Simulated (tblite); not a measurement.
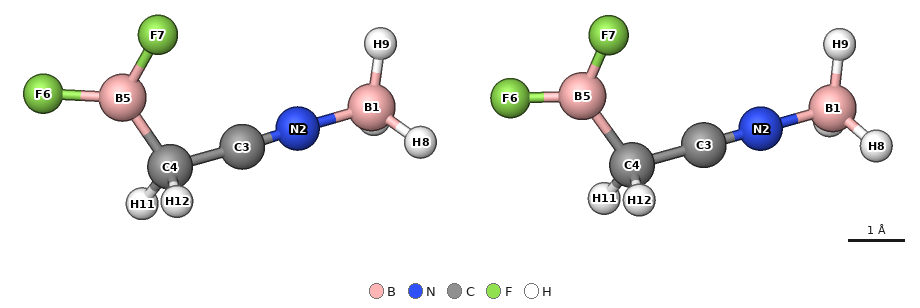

Two geometries of C2H5B2F2N, drawn at one scale. One is the start of a relaxation, the other its converged end. A ball-and-stick model, seen at a tilt.

The calculation used tblite 0.8.0, GFN2-xTB geometry optimisation, gas phase. 

**Which geometry has the lower energy?**

The right one is the relaxed one. The energy falls by 19.0 kcal/mol in 46 geometry steps. The largest move after the best rigid fit is that of an F atom, 0.18 Å. Largest moves by element: F 0.18 Å, H 0.12 Å, B 0.09 Å, N 0.05 Å, C 0.05 Å. Among the contacts that change: B–F 1.458 → 1.307 Å, B–C 1.555 → 1.595 Å, C–H 1.131 → 1.097 Å, B–N 1.492 → 1.461 Å. Among the angles between lasting bonds that change: H–B–H 105.9° → 112.8°, N–B–H 112.8° → 106.1°, C–B–F 118.2° → 123.6°. Cost: 0.2 s on 1 thread of Arm Neoverse V1 (shared host).
